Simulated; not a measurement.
C2H6Cl3NSn···HCl

| atom | x (Å) | y (Å) | z (Å) |
| --- | --- | --- | --- |
| Sn | -0.9874 | -0.5615 | 1.4338 |
| Cl | 2.8447 | -1.2106 | 0.0450 |
| Cl | -1.2513 | -2.8322 | 1.3457 |
| Cl | 0.0370 | 0.0886 | 3.3728 |
| Cl | -3.0610 | 0.4399 | 1.3121 |
| H | 1.5892 | -0.6711 | 0.0179 |
| N | 0.1653 | 0.0230 | -0.1374 |
| C | 0.4766 | 1.4506 | -0.1469 |
| C | -0.3089 | -0.4499 | -1.4361 |
| H | -0.3852 | 2.0677 | -0.4262 |
| H | 0.8407 | 1.7647 | 0.8331 |
| H | 1.2785 | 1.6254 | -0.8707 |
| H | -0.5230 | -1.5193 | -1.3942 |
| H | -1.2032 | 0.0839 | -1.7778 |
| H | 0.4877 | -0.2992 | -2.1710 |

The product side of a reaction path; geometry: PBE0-D4/def2-TZVP; core potentials replace the inner electrons of Sn.

All numbers below come from RKS PBE0-D4/def2-TZVPP.

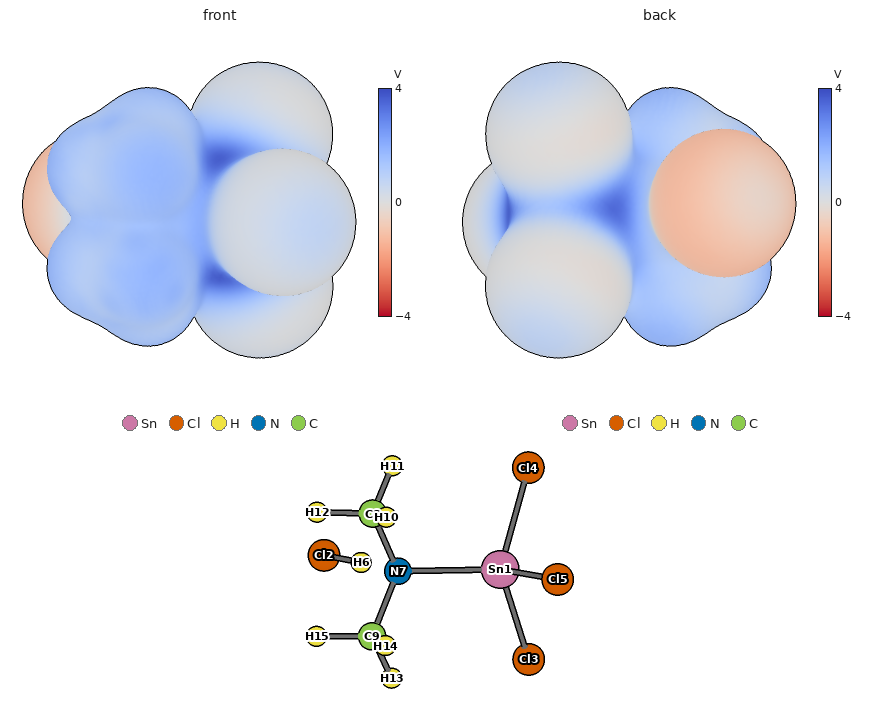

Figure 1. The molecular electrostatic potential painted on the density surface at 0.004 e/bohr³, seen from the front and from behind; red is negative and blue positive. The bare structure is drawn below in the same view.

Question: Describe the electrostatic potential map.

Answer: The most negative region (about −1.2 V) lies over Cl2, the most positive (about +3.4 V) over Sn1. Cl3 shows a σ-hole: about +0.8 V at the tip opposite its bond, against about +0.1 V on its flanks. Cl4 shows a σ-hole: about +0.8 V at the tip opposite its bond, against about +0.1 V on its flanks. Cl5 shows a σ-hole: about +0.7 V at the tip opposite its bond, against about +0.1 V on its flanks.

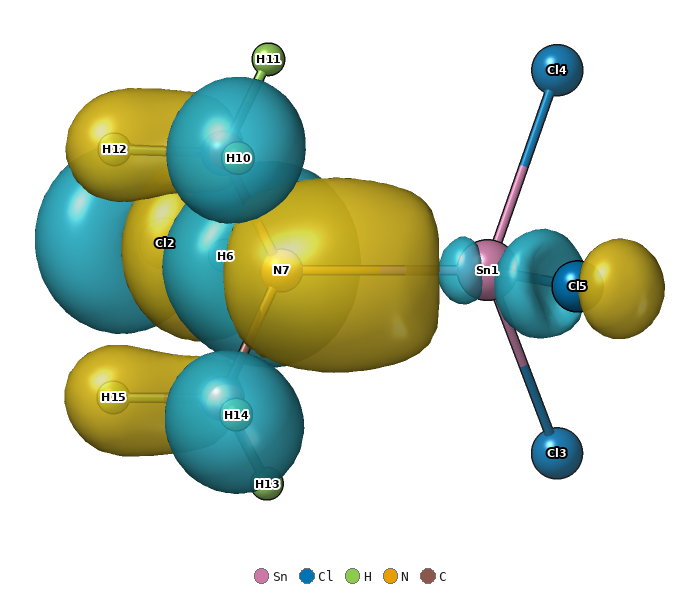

Figure 2. The HOMO at ±0.1 Å⁻³ᐟ² (yellow and cyan are the two phases), seen across its widest extent.

Question: What is the character of this orbital?

Answer: Its weight (Hirshfeld) is mainly on N7 (about 40 %), Cl2 (about 20 %), C8 (about 5 %) and C9 (about 5 %). Its energy is −7.93 eV.

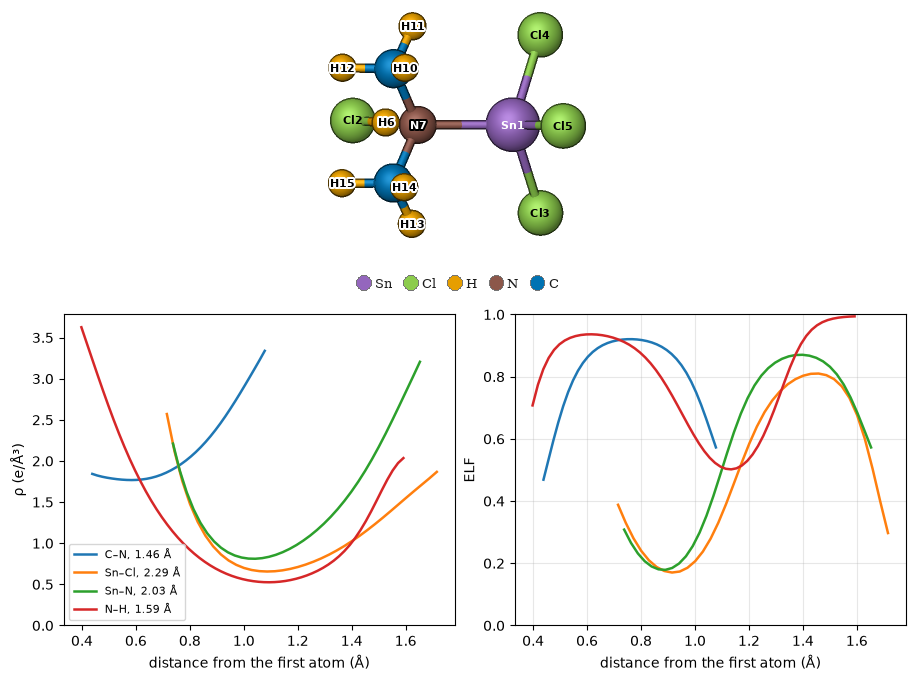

Figure 3. Electron density and electron localisation function along straight lines between neighbouring atoms. The curves leave out the atomic cores. The structure is drawn too.

Question: Compare the contacts.

Answer: C–N (1.46 Å): the density is about 1.9 e/Å³ at the midpoint; the ELF peaks at about 0.90 between the atoms, as expected for a covalent bond.
Sn–Cl (2.29 Å): the density is about 0.67 e/Å³ at the midpoint; the ELF peaks at about 0.80 in the valence shell of Cl, 0.8 Å from its nucleus, and drops to about 0.15 between the two atoms.
Sn–N (2.03 Å): ρ is about 0.81 e/Å³ halfway; the ELF peaks at about 0.85 in the valence shell of N, 0.6 Å from its nucleus, and drops to about 0.20 between the two atoms.
N7···H6 (1.59 Å): the density falls to about 0.53 e/Å³ on the way; the ELF climbs to about 0.95 towards the hydrogen, as it does in any bond to H.

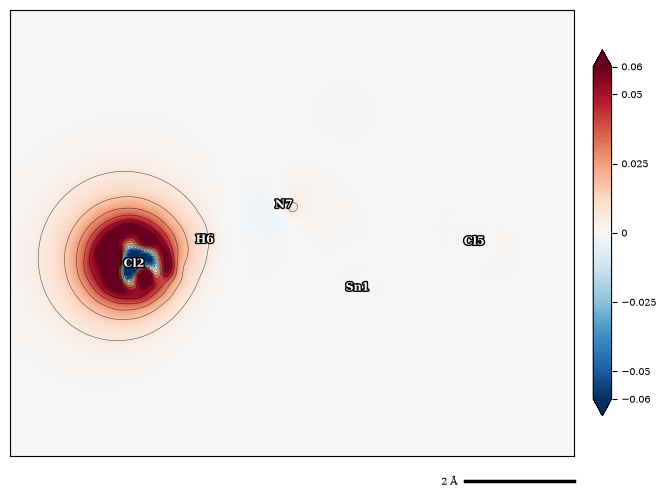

Figure 4. The HOMO−1 on the plane of atoms Cl5, Sn1 and N7 (values in Å⁻³ᐟ²; the overall sign is arbitrary).

Question: Describe this orbital and give its energy.

Answer: Its weight (Hirshfeld) is mainly on Cl2 (about 95 %); largely a lone pair of Cl2. Its energy is −8.31 eV.

Time and hardware: the PBE0-D4/def2-TZVPP run behind this (15 atoms in its input) took 7 s (wall time) on one NVIDIA H100 GPU, with 4 threads of AMD EPYC 7R13. Launch command: `dft run in.yaml --threads 4 --pin off --events-out ev --progress --plain --max-ram 66560MiB --backend cuda --devices 0, --max-vram 37GiB`. The host and GPU were shared, so the time is rough. The program was a development build.
